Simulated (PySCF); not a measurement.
## X-ray absorption calculation, with input and output: C3H7NS2Si

- system: C3H7NS2Si
- method: core-valence-separated TDA BHandHLYP/aug-pcX-1 H:pcseg-1 Si:def2-SVPD S:def2-SVPD, K edges, non-relativistic, gas phase (PySCF 2.14.0)

The geometry comes from this level: PBE0-D3(BJ)/def2-SVP. It belongs to a series of runs on one base structure; here: H on Si replaced by N=CH2.

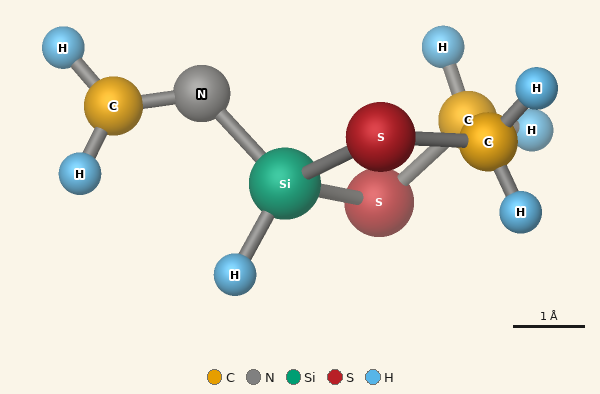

Figure 1. The input geometry (ball-and-stick view, seen at a tilt). Bond lengths as drawn: C–C 1.51 Å, C–H 1.10 to 1.11 Å, C–N 1.26 Å, C–S 1.83 to 1.84 Å, H–Si 1.50 Å, N–Si 1.76 Å and S–Si 2.13 to 2.14 Å.

Input:
```
{"job": {"kind": "xas", "xc": "BHandHLYP", "basis": {"default": "aug-pcX-1", "H": "pcseg-1", "Si": "def2-SVPD", "S": "def2-SVPD"}}, "charge": 0, "multiplicity": 1}
C      3.127474     0.393054     0.673492
N      1.884237     0.252427     0.849245
Si     0.766739    -0.044880    -0.472234
S     -0.700578     1.512996    -0.496781
C     -2.152137     0.428203    -0.202900
C     -1.802744    -0.772755     0.650346
S     -0.454809    -1.755494    -0.110794
H      3.799665     0.570662     1.533687
H      3.632985     0.352171    -0.316969
H      1.520504    -0.205594    -1.754811
H     -2.898391     1.057442     0.306845
H     -2.561179     0.113628    -1.174243
H     -1.503560    -0.464499     1.663410
H     -2.664933    -1.452497     0.734587
```

The first line tells a small driver script what to run in PySCF; the rest is the geometry in Å.

Launch command:
```bash
OMP_NUM_THREADS=1 python <driver script> task.json out
```

What the program printed:
```
coarse grid: 13536 points
cycle   1  E = -1258.5863602266  dE =  8.853e-01  |g| = 4.456e-01  |ddm| = 4.619e+00
cycle   2  E = -1258.5873530492  dE = -9.928e-04  |g| = 5.112e-01  |ddm| = 1.193e+00
cycle   3  E = -1258.6441093829  dE = -5.676e-02  |g| = 7.744e-02  |ddm| = 5.311e-01
cycle   4  E = -1258.6452873947  dE = -1.178e-03  |g| = 3.960e-02  |ddm| = 1.541e-01
cycle   5  E = -1258.6457234089  dE = -4.360e-04  |g| = 7.037e-03  |ddm| = 7.687e-02
cycle   6  E = -1258.6457372680  dE = -1.386e-05  |g| = 2.478e-03  |ddm| = 1.913e-02
cycle   7  E = -1258.6457390798  dE = -1.812e-06  |g| = 9.104e-04  |ddm| = 6.781e-03
final grid: 117640 points
cycle   8  E = -1258.7426653759  dE = -4.543e-05  |g| = 2.769e-03  |ddm| = 4.589e-02
cycle   9  E = -1258.7426651817  dE =  1.942e-07  |g| = 2.730e-03  |ddm| = 1.094e-02
cycle  10  E = -1258.7426670690  dE = -1.887e-06  |g| = 3.013e-04  |ddm| = 5.148e-03
cycle  11  E = -1258.7426670905  dE = -2.146e-08  |g| = 1.583e-04  |ddm| = 8.500e-04
cycle  12  E = -1258.7426670959  dE = -5.438e-09  |g| = 3.726e-05  |ddm| = 1.579e-04
cycle  13  E = -1258.7426670963  dE = -3.567e-10  |g| = 1.500e-05  |ddm| = 5.833e-05
```

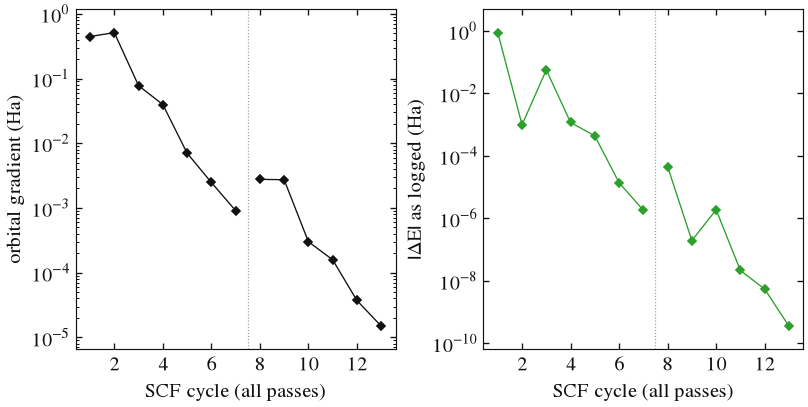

Figure 2. Convergence of the self-consistent field: orbital gradient and size of the energy change against the SCF cycle. The dotted line marks the change from a coarse to the final integration grid. The first 7 cycles use a coarse grid, the final grid takes over at cycle 8, and the field converges after 13 cycles in all.

```
converged SCF energy = -1258.7426670963

C K edge
   eV          f      from atoms
  282.574   0.07080   C0
  285.069   0.04872   C4
  285.160   0.05406   C5
  286.604   0.01610   C5
  286.624   0.02847   C4
  287.207   0.02699   C4
  287.243   0.02649   C5
  287.291   0.01077   C0
  287.421   0.01157   C5
  287.453   0.00052   C4
  287.654   0.00094   C4
  287.686   0.00272   C5
  287.943   0.03467   C0
  288.177   0.00029   C4
  288.186   0.00026   C5
  288.330   0.00410   C0

N K edge
   eV          f      from atoms
  395.526   0.05564   N1
  400.256   0.01208   N1
  400.642   0.00538   N1
  400.863   0.01023   N1
  401.066   0.00435   N1
  401.525   0.00174   N1
  401.807   0.00280   N1
  402.155   0.00103   N1
```

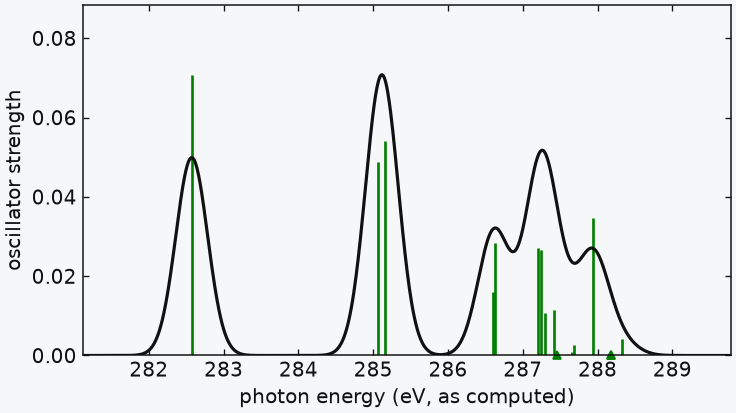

Figure 3. Core excitations at the C K edge, with a Gaussian envelope of 0.5 eV full width. The first lies at 282.57 eV, the strongest at 282.57 eV (f = 0.071).

Results in brief:

```csv
quantity,value
outcome,converged
total energy,−1258.742667 hartree
HOMO,−8.05 eV
LUMO,−0.15 eV
dipole moment,0.07 D
hardware,"1 CPU thread, shared host"
wall time,59 s
peak memory,1 GiB
```

Hardware: one thread of Intel Xeon at 2.5 GHz. The machine was shared with other jobs.
